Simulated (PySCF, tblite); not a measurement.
# C₅H₁₄AsGa: geometry, infrared bands and NMR shifts

Aim: predict the infrared bands and NMR shifts of C₅H₁₄AsGa (`C[AsH][GaH][C](C)(C)C`).

Computed with tblite 0.8.0 and PySCF 2.14.0, with density-fitted response routines of our own, on a single molecule in the gas phase. Atoms count from 0, in the outputs and in this text.

## Step 1: Starting geometry

21 atoms, charge 0, multiplicity 1; geometry from: force field or distance geometry start.

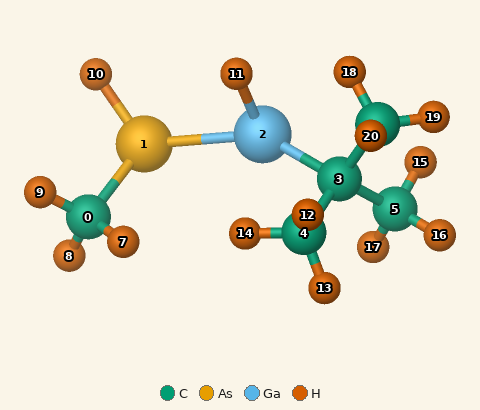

As it starts; carbon teal, arsenic amber, gallium blue, hydrogen orange, atoms numbered.

## Step 2: Optimising the geometry with GFN2-xTB

The job: settings as JSON, then the geometry in Å.

```
{"job": {"kind": "relax", "xc": "GFN2-xTB", "basis": "xTB"}, "charge": 0, "multiplicity": 1}
C      3.552600     0.359900    -0.438700
As     2.703100    -1.425600    -0.503300
Ga     0.333300    -1.134900     0.006800
C     -1.246500    -0.004400    -0.007700
C     -0.754100     1.399200     0.139900
C     -2.051800    -0.274000    -1.237400
C     -2.154200    -0.289900     1.180800
H      2.773100     1.144200    -0.263900
H      4.075400     0.475300    -1.399100
H      4.321400     0.395000     0.353500
H      3.545800    -2.332200     0.469000
H      0.536900    -1.215300     1.671800
H     -1.053800     1.812500     1.133000
H     -1.070500     2.064200    -0.687100
H      0.362300     1.373800     0.136300
H     -2.436400    -1.315700    -1.147100
H     -2.963000     0.365600    -1.279400
H     -1.480500    -0.156700    -2.170500
H     -1.641800    -1.092400     1.767600
H     -3.113200    -0.702500     0.861500
H     -2.247100     0.570700     1.877400
```

Command:

```
OMP_NUM_THREADS=1 python probes_run.py task.json out
```

One launch serves the whole session: the jobs run in the order shown.

Log:

```text
step      E/eV     max force
  0    -579.52070    2.956
  1    -579.92368    2.531
  2    -580.34794    1.540
  3    -580.56699    1.152
  4    -580.74148    1.067
  5    -580.81076    0.600
  6    -580.86532    0.505
  7    -580.90716    0.562
  8    -580.94995    0.754
  9    -580.98721    0.548
 10    -581.01169    0.357
 11    -581.02755    0.307
 12    -581.04229    0.447
 13    -581.05628    0.443
 14    -581.06763    0.236
 15    -581.07580    0.192
 16    -581.08275    0.224
 17    -581.09000    0.264
 18    -581.09810    0.211
 19    -581.10724    0.210
 20    -581.11653    0.180
 21    -581.12393    0.191
 22    -581.12856    0.160
 23    -581.13169    0.116
 24    -581.13511    0.183
 25    -581.14030    0.266
 26    -581.14772    0.260
 27    -581.15784    0.333
 28    -581.17166    0.336
 29    -581.19002    0.355
 30    -581.21018    0.477
 31    -581.23072    0.394
 32    -581.25091    0.411
 33    -581.26858    0.389
 34    -581.28227    0.384
 35    -581.29692    0.346
 36    -581.31191    0.231
 37    -581.33018    0.272
 38    -581.33940    0.350
 39    -581.35233    0.291
 40    -581.36099    0.256
 41    -581.36862    0.196
 42    -581.37784    0.242
 43    -581.38725    0.174
 44    -581.39140    0.131
 45    -581.39449    0.139
 46    -581.39671    0.099
 47    -581.39793    0.077
 48    -581.39871    0.072
 49    -581.39961    0.083
 50    -581.40116    0.139
 51    -581.40354    0.174
 52    -581.40632    0.141
 53    -581.40870    0.125
 54    -581.41076    0.126
 55    -581.41286    0.119
 56    -581.41520    0.155
 57    -581.41772    0.137
 58    -581.42030    0.099
 59    -581.42244    0.105
 60    -581.42447    0.136
 61    -581.42699    0.120
 62    -581.42992    0.118
 63    -581.43348    0.135
 64    -581.43768    0.168
 65    -581.44245    0.205
 66    -581.44811    0.204
 67    -581.45438    0.235
 68    -581.46062    0.275
 69    -581.46664    0.245
 70    -581.47240    0.160
 71    -581.47683    0.170
 72    -581.48167    0.189
 73    -581.48994    0.239
 74    -581.49869    0.212
 75    -581.50128    0.305
 76    -581.50848    0.156
 77    -581.51088    0.119
 78    -581.51447    0.103
 79    -581.51682    0.109
 80    -581.52094    0.139
 81    -581.52402    0.133
 82    -581.52679    0.119
 83    -581.52932    0.121
 84    -581.53273    0.137
 85    -581.53608    0.106
 86    -581.53835    0.100
 87    -581.53980    0.103
 88    -581.54152    0.112
 89    -581.54411    0.110
 90    -581.55023    0.144
 91    -581.55391    0.132
 92    -581.55746    0.098
 93    -581.55981    0.110
 94    -581.56274    0.113
 95    -581.56637    0.096
 96    -581.56969    0.103
 97    -581.57130    0.185
 98    -581.57225    0.125
 99    -581.57371    0.071
100    -581.57447    0.059
101    -581.57525    0.043
102    -581.57567    0.040
103    -581.57607    0.041
104    -581.57647    0.043
105    -581.57700    0.041
106    -581.57752    0.044
107    -581.57797    0.048
108    -581.57848    0.057
109    -581.57907    0.054
110    -581.57963    0.044
111    -581.58009    0.049
112    -581.58050    0.048
113    -581.58095    0.047
114    -581.58147    0.044
115    -581.58193    0.031
116    -581.58225    0.034
117    -581.58251    0.035
118    -581.58282    0.036
119    -581.58328    0.046
120    -581.58396    0.056
121    -581.58490    0.069
122    -581.58604    0.074
123    -581.58736    0.067
124    -581.58840    0.077
125    -581.58929    0.060
126    -581.58983    0.046
127    -581.59024    0.046
128    -581.59047    0.042
129    -581.59082    0.033
130    -581.59110    0.035
131    -581.59141    0.039
132    -581.59174    0.046
133    -581.59219    0.046
134    -581.59277    0.054
135    -581.59336    0.046
136    -581.59381    0.045
137    -581.59413    0.042
138    -581.59444    0.044
139    -581.59485    0.051
140    -581.59544    0.050
141    -581.59627    0.060
142    -581.59741    0.074
143    -581.59898    0.087
144    -581.60100    0.106
145    -581.60330    0.110
146    -581.60569    0.117
147    -581.60476    0.314
148    -581.60629    0.245
149    -581.60919    0.069
150    -581.61022    0.075
151    -581.61104    0.162
152    -581.61255    0.066
153    -581.61357    0.060
154    -581.61661    0.128
155    -581.61844    0.119
156    -581.62109    0.129
157    -581.62420    0.125
158    -581.62695    0.107
159    -581.62922    0.120
160    -581.63157    0.095
161    -581.63394    0.079
162    -581.63579    0.120
163    -581.63771    0.134
164    -581.64027    0.101
165    -581.64450    0.117
166    -581.64807    0.105
167    -581.65212    0.142
168    -581.65512    0.118
169    -581.65702    0.133
170    -581.65923    0.121
171    -581.66159    0.097
172    -581.66566    0.111
173    -581.66901    0.104
174    -581.67273    0.131
175    -581.67647    0.099
176    -581.67890    0.093
177    -581.68074    0.087
178    -581.68255    0.099
179    -581.68417    0.086
180    -581.68578    0.107
181    -581.68745    0.095
182    -581.68881    0.070
183    -581.68976    0.057
184    -581.69050    0.064
185    -581.69139    0.070
186    -581.69249    0.075
187    -581.69389    0.078
188    -581.69573    0.080
189    -581.69835    0.122
190    -581.70110    0.145
191    -581.70363    0.146
192    -581.70584    0.132
193    -581.70718    0.098
194    -581.70830    0.110
195    -581.70927    0.075
196    -581.71002    0.045
197    -581.71112    0.037
198    -581.71169    0.045
199    -581.71209    0.041
200    -581.71238    0.041
201    -581.71269    0.051
202    -581.71309    0.052
203    -581.71355    0.058
204    -581.71406    0.053
205    -581.71454    0.046
206    -581.71500    0.057
207    -581.71547    0.063
208    -581.71585    0.045
209    -581.71607    0.038
210    -581.71622    0.034
211    -581.71633    0.026
212    -581.71643    0.023
213    -581.71651    0.018
214    -581.71658    0.020
215    -581.71666    0.026
216    -581.71675    0.031
217    -581.71686    0.030
218    -581.71698    0.027
219    -581.71710    0.025
220    -581.71722    0.031
221    -581.71735    0.033
222    -581.71750    0.028
223    -581.71764    0.026
224    -581.71778    0.027
225    -581.71792    0.025
226    -581.71805    0.024
227    -581.71817    0.029
228    -581.71828    0.026
229    -581.71836    0.018
230    -581.71840    0.009
```

The steps of the relaxation: (not every step is listed)

```csv
step,energy from step 0 (eV),largest force (eV/Å)
0,0.0000,2.9562
1,-0.4030,2.5313
2,-0.8272,1.5400
3,-1.0463,1.1522
4,-1.2208,1.0669
5,-1.2901,0.6004
6,-1.3446,0.5046
7,-1.3865,0.5623
8,-1.4292,0.7540
29,-1.6693,0.3546
50,-1.8805,0.1387
71,-1.9561,0.1699
92,-2.0368,0.0977
113,-2.0602,0.0475
134,-2.0721,0.0544
155,-2.0977,0.1191
176,-2.1582,0.0930
197,-2.1904,0.0373
218,-2.1963,0.0272
225,-2.1972,0.0250
226,-2.1973,0.0237
227,-2.1975,0.0289
228,-2.1976,0.0257
229,-2.1977,0.0175
230,-2.1977,0.0093
```

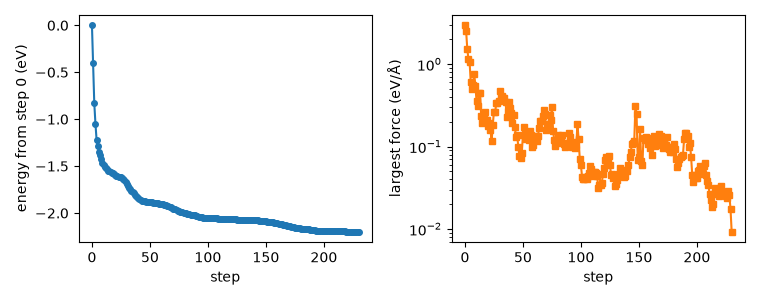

Energy and largest force along the relaxation.

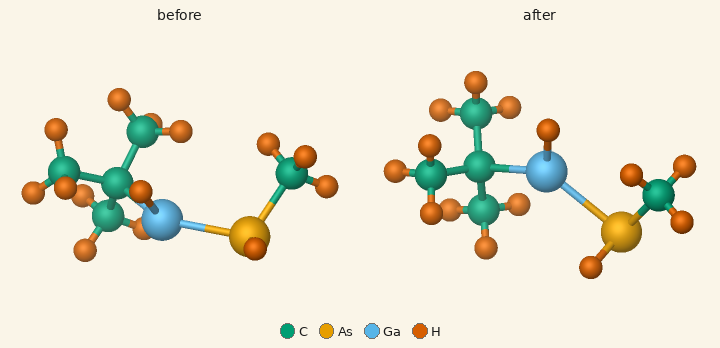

Before and after, at one scale.

Close pairs (by a distance rule), those that changed most:

```csv
bond,before (Å),after (Å),change (Å)
Ga2–C3,1.943,2.103,+0.160
As1–H10,1.574,1.521,-0.052
As1–Ga2,2.441,2.479,+0.038
C3–C4,1.495,1.531,+0.036
C3–C5,1.494,1.530,+0.035
C0–H7,1.120,1.091,-0.029
C6–H18,1.118,1.093,-0.026
C4–H12,1.117,1.092,-0.024
```

The end geometry stands in the next job.

## Step 3: Infrared spectrum with GFN2-xTB

The job: settings as JSON, then the geometry in Å.

```
{"job": {"kind": "ir", "xc": "GFN2-xTB", "basis": "xTB"}, "charge": 0, "multiplicity": 1}
C      3.938003    -0.492423    -0.276847
As     2.382485    -0.892899    -1.441020
Ga     0.816482     0.009772     0.256164
C     -1.264973     0.282036     0.134979
C     -1.625487     1.761103     0.294452
C     -1.699185    -0.219912    -1.243120
C     -1.958335    -0.525836     1.234429
H      4.341097     0.484131    -0.548017
H      4.727109    -1.231780    -0.413305
H      3.655910    -0.465169     0.779832
H      2.107562    -2.252527    -0.815908
H      1.494322     0.395581     1.734850
H     -1.254484     2.138292     1.250270
H     -2.707789     1.908147     0.265047
H     -1.175758     2.353064    -0.506681
H     -1.439180    -1.276813    -1.359432
H     -2.775516    -0.112722    -1.391733
H     -1.186671     0.341673    -2.030642
H     -1.587256    -0.219215     2.215224
H     -1.757054    -1.593091     1.110660
H     -3.040204    -0.374467     1.214435
```

Log:

```text
mode    cm-1     km/mol
  1       9.1      0.01
  2      32.4      0.46
  3      36.3      0.25
  4     117.5      0.74
  5     129.5      0.77
  6     154.9      3.82
  7     157.1      0.88
  8     205.6      1.29
  9     215.6      6.30
 10     226.6      9.09
 11     251.0      8.28
 12     266.7      9.72
 13     285.4     70.28
 14     367.4      4.48
 15     372.3      3.04
 16     487.8      3.89
 17     514.0    239.99
 18     540.7      2.22
 19     567.1    185.10
 20     651.3      5.12
 21     826.9     13.79
 22     836.1      2.20
 23     894.5     77.03
 24     955.5      0.02
 25     963.6      1.30
 26     963.8      0.45
 27    1013.9     12.83
 28    1016.4      2.45
 29    1164.7    263.06
 30    1210.1     17.13
 31    1210.8    112.70
 32    1238.4    648.22
 33    1312.0     11.81
 34    1393.8      3.06
 35    1394.6      1.01
 36    1414.3      0.70
 37    1445.5      3.19
 38    1456.7      2.48
 39    1476.3      0.31
 40    1481.3      0.01
 41    1485.9      0.53
 42    1496.0      4.05
 43    1496.6      3.64
 44    1500.1      4.59
 45    1774.3    672.10
 46    2919.6     12.67
 47    2936.5     33.66
 48    2943.5     21.40
 49    2953.4     10.28
 50    2958.9     46.13
 51    2959.6    103.02
 52    2960.7     63.57
 53    2968.7     20.65
 54    2972.1    111.83
 55    2973.1     46.53
 56    2976.2     29.46
 57    2981.9     29.28
```

The strongest bands and the atoms that carry them (share of the mass-weighted mode):

```csv
cm⁻¹,km/mol,atoms
514,240.0,"H11 62 %, C0 14 %"
567,185.1,"C0 51 %, H11 20 %, As1 12 %"
1165,263.1,"C3 26 %, H11 19 %"
1211,112.7,"C3 44 %, H11 14 %"
1238,648.2,"H11 62 %, C3 18 %"
1774,672.1,H10 99 %
2960,103.0,"H13 41 %, H19 28 %, H12 13 %"
2972,111.8,H16 78 %
```

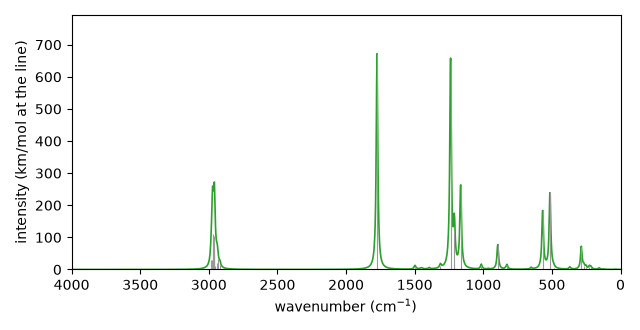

The infrared spectrum from these modes, unscaled. Lines are broadened to a width of 14 cm⁻¹ (Lorentzian).

## Step 4: Shielding tensors: PBE0/pcSseg-1

The job, as its differences from that of step 3:

```diff
@@ -1,2 +1,2 @@
-{"job": {"kind": "ir", "xc": "GFN2-xTB", "basis": "xTB"}, "charge": 0, "multiplicity": 1}
+{"job": {"kind": "nmr", "xc": "PBE0", "basis": "pcSseg-1"}, "charge": 0, "multiplicity": 1}
 C      3.938003    -0.492423    -0.276847
```

Level: GIAO PBE0/pcSseg-1 NMR shielding, non-relativistic, gas phase.

Log:

```text
coarse grid: 75256 points
cycle   1  E = -4358.3120760321  dE = -1.151e+00  |g| = 1.227e+00  |ddm| = 4.082e+00
cycle   2  E = -4358.2227076819  dE =  8.937e-02  |g| = 1.331e+00  |ddm| = 1.497e+00
cycle   3  E = -4358.4409980912  dE = -2.183e-01  |g| = 1.900e-01  |ddm| = 1.051e+00
cycle   4  E = -4358.4469062770  dE = -5.908e-03  |g| = 5.816e-02  |ddm| = 2.093e-01
cycle   5  E = -4358.4475739960  dE = -6.677e-04  |g| = 1.574e-02  |ddm| = 6.139e-02
cycle   6  E = -4358.4476291149  dE = -5.512e-05  |g| = 3.018e-03  |ddm| = 1.744e-02
cycle   7  E = -4358.4476307600  dE = -1.645e-06  |g| = 9.957e-04  |ddm| = 4.199e-03
final grid: 157616 points
cycle   8  E = -4358.4476239923  dE =  5.681e-08  |g| = 1.311e-03  |ddm| = 3.808e-03
cycle   9  E = -4358.4476236376  dE =  3.546e-07  |g| = 1.820e-03  |ddm| = 3.286e-03
cycle  10  E = -4358.4476244216  dE = -7.839e-07  |g| = 1.530e-04  |ddm| = 1.867e-03
cycle  11  E = -4358.4476244272  dE = -5.627e-09  |g| = 2.445e-05  |ddm| = 1.632e-04
cycle  12  E = -4358.4476244273  dE = -1.382e-10  |g| = 5.039e-06  |ddm| = 3.014e-05
converged SCF energy = -4358.4476244273

GIAO shielding tensors (ppm)
atom      isotropic    diamagn.    paramagn.     s11        s22        s33       span
  0 C      184.242     247.056     -62.814    177.375    182.737    192.614     15.238
  1 As    1767.918    2879.533   -1111.615   1663.863   1752.399   1887.493    223.630
  2 Ga    1012.173    2639.743   -1627.570    703.497   1111.133   1221.890    518.393
  3 C      141.981     247.688    -105.706    118.099    144.420    163.426     45.327
  4 C      158.125     248.051     -89.926    142.619    145.900    185.855     43.236
  5 C      153.281     248.726     -95.445    137.594    141.860    180.389     42.795
  6 C      157.731     248.309     -90.578    142.565    145.299    185.329     42.764
  7 H       30.869      28.980       1.889     25.661     27.384     39.562     13.901
  8 H       30.360      26.833       3.527     23.962     27.211     39.908     15.946
  9 H       29.551      29.957      -0.406     22.689     28.960     37.004     14.315
 10 H       29.364      31.393      -2.029     22.421     25.515     40.156     17.735
 11 H       23.768      29.452      -5.683     19.687     20.675     30.943     11.256
 12 H       30.037      31.170      -1.133     25.635     28.191     36.285     10.651
 13 H       30.739      30.895      -0.157     27.571     27.844     36.801      9.231
 14 H       30.383      31.325      -0.942     25.826     28.823     36.500     10.673
 15 H       30.044      32.082      -2.038     25.692     29.409     35.031      9.340
 16 H       30.624      31.400      -0.776     27.013     28.265     36.593      9.580
 17 H       29.821      31.837      -2.015     25.324     29.106     35.033      9.709
 18 H       29.971      31.292      -1.321     25.596     28.141     36.177     10.582
 19 H       30.413      31.551      -1.137     25.881     28.900     36.459     10.577
 20 H       30.732      31.007      -0.275     27.506     27.892     36.797      9.291
```

Wall time 1.9 min (1 thread of Arm Neoverse N1, shared host); peak memory 1.1 GiB.

Shifts follow as δ = σ(reference) − σ, with reference shieldings (ppm) from runs at the same level and on the same kind of geometry: ¹H TMS 31.72, ¹³C TMS 186.9, ⁷⁵As AsH3 1989. The references are single molecules in the gas phase. Shifts against hydride references such as AlH4− lie on their own scale. Atoms listed in one row are averaged.

```csv
atoms,environment,σ (ppm),δ (ppm)
C3,fully substituted sp3 carbon bonded to Ga,142.0,44.9
"C4, C5, C6",methyl carbon,156.4,30.5
C0,methyl carbon bonded to As,184.2,2.7
H11,"hydrogen on a Ga bonded to C, As",23.77,7.95
H10,"hydrogen on an arsenic bonded to C, Ga",29.36,2.35
"H7, H8, H9",hydrogen on a methyl carbon bonded to As,30.26,1.46
"H12, H13, H14, H15, H16 and 4 more",hydrogen on a methyl carbon,30.31,1.41
As1,"arsenic bonded to C, Ga, H",1768,221
Ga2,"Ga bonded to C, As, H",1012,–
```

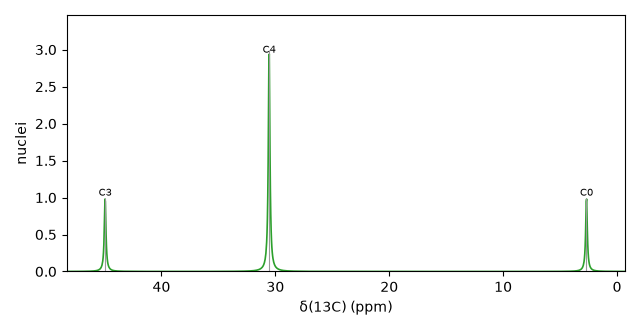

¹³C lines at the computed shifts, without couplings. Lines are broadened to a width of 0.17 ppm (Lorentzian).

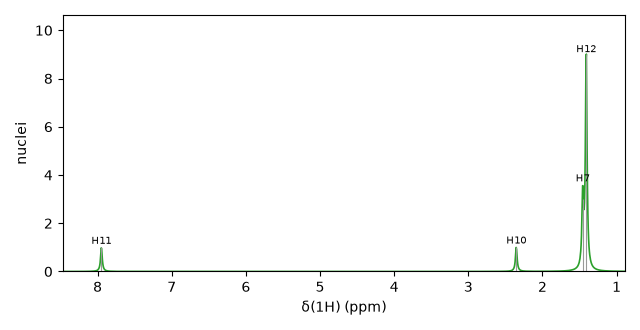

¹H lines at the computed shifts, without couplings. Lines are broadened to a width of 0.03 ppm (Lorentzian).

The run also stored atomic charges by several schemes (e):

```csv
atoms,Mulliken,IAO,Hirshfeld,ESP fit
C0,-0.42,-0.59,-0.18,0.04
As1,-0.29,0.07,0.02,-0.32
Ga2,0.65,0.42,0.38,0.56
C3,-0.84,-0.16,-0.07,0.31
"C4, C5, C6",-0.16,-0.41,-0.13,-0.44
```

Mulliken charges:

C0 -0.42; As1 -0.29; Ga2 0.65; C3 -0.84; C4 -0.17; C5 -0.15; C6 -0.17; H7 0.14; H8 0.14; H9 0.15; H10 0.06; H11 -0.10; H12 0.12; H13 0.11; H14 0.11; H15 0.11; H16 0.10; H17 0.11; H18 0.12; H19 0.10; H20 0.11

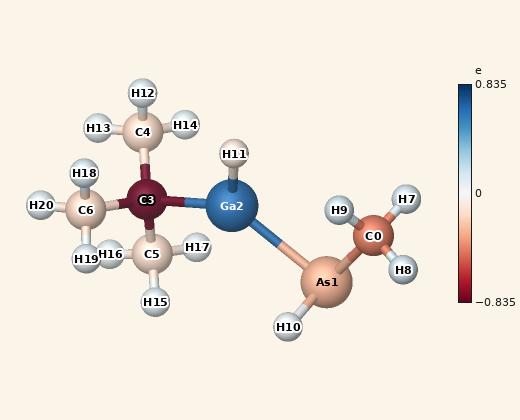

Mulliken charges, as colours on the atoms.

Mayer bond orders: C0–As1 1.02, As1–Ga2 0.88, Ga2–C3 0.74, C3–C4 1.01, C3–C5 0.99, C3–C6 1.01.

## Step 5: Outcome

```
                                                               quantity                       value
                              strongest single infrared mode (GFN2-xTB)       1774 cm⁻¹, 672 km/mol
                                           zero-point energy (GFN2-xTB)              103.7 kcal/mol
¹³C shifts against TMS (PBE0/pcSseg-1, means over atoms taken as alike)         44.9, 30.5, 2.7 ppm
 ¹H shifts against TMS (PBE0/pcSseg-1, means over atoms taken as alike)  7.95, 2.35, 1.46, 1.41 ppm
                               ⁷⁵As shifts against AsH3 (PBE0/pcSseg-1)                     221 ppm
                                       shieldings of Ga (PBE0/pcSseg-1)              Ga2 1012.2 ppm
```

What this shows: Over 230 steps the energy fell by 2.198 eV; of the close pairs, Ga2–C3 changed most, 1.943 to 2.103 Å. No mode is imaginary among the 57: a minimum at this level. The strongest single mode, at 1774 cm⁻¹, moves mainly H10. GFN2-xTB is a fitted tight-binding method: band positions and strengths are rough. Its intensities can rank the bands wrongly. At PBE0/pcSseg-1: The widest tensor belongs to Ga2: span 518 ppm, with a paramagnetic part of -1628 ppm. Spin-orbit coupling is left out, which matters for shieldings and couplings at and beside the heavy atoms.
